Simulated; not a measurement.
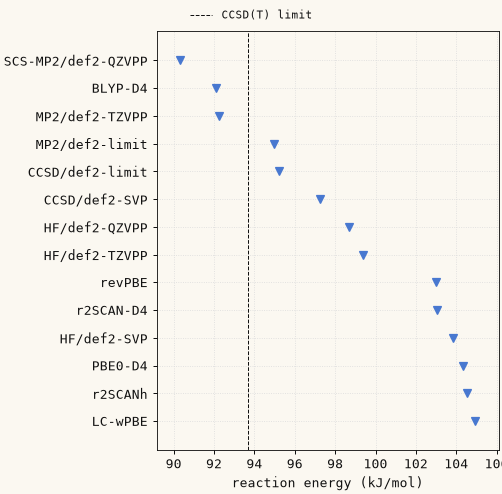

Electronic reaction energy of SiH₄TeO (O[SiH2][TeH]) + C₂H₇Al (C[CH2][AlH2]) → C₂H₇AlTe ([AlH2][CH2]C[TeH]) + SiH₄O (O[SiH3]) (SMILES in brackets) at several levels (functionals in def2-TZVPP unless a basis is named), isolated molecules at PBE0-D4 triple-zeta geometries, minima by their frequencies, no zero-point or thermal terms. The line is frozen-core CCSD(T) at the basis limit (MP2 extrapolated from triple and quadruple zeta, plus CCSD(T) less MP2 in a smaller set). No dispersion term is added to revPBE, r2SCANh and LC-wPBE. The distance of SCS-MP2/def2-QZVPP, MP2/def2-TZVPP, CCSD/def2-SVP and HF/def2-SVP to the limit includes basis error. Core potentials past Kr.

> What do zero-point energy and temperature add?

Zero-point change −7.1 kJ/mol; at 298.15 K and 1 bar the CCSD(T) limit plus thermal terms gives an enthalpy of reaction of 86.6 and a free energy of 87.9 kJ/mol (harmonic PBE0-D4 modes, ideal gas).

> What range do the values span, the line included?

From 90.3 kJ/mol (SCS-MP2/def2-QZVPP) to 104.9 kJ/mol (LC-wPBE).

Note: outer-core shells are correlated without core-valence functions, which makes the correlated values less sure; spin-orbit coupling is left out, and with Te it can shift these values; one conformer of each flexible molecule.
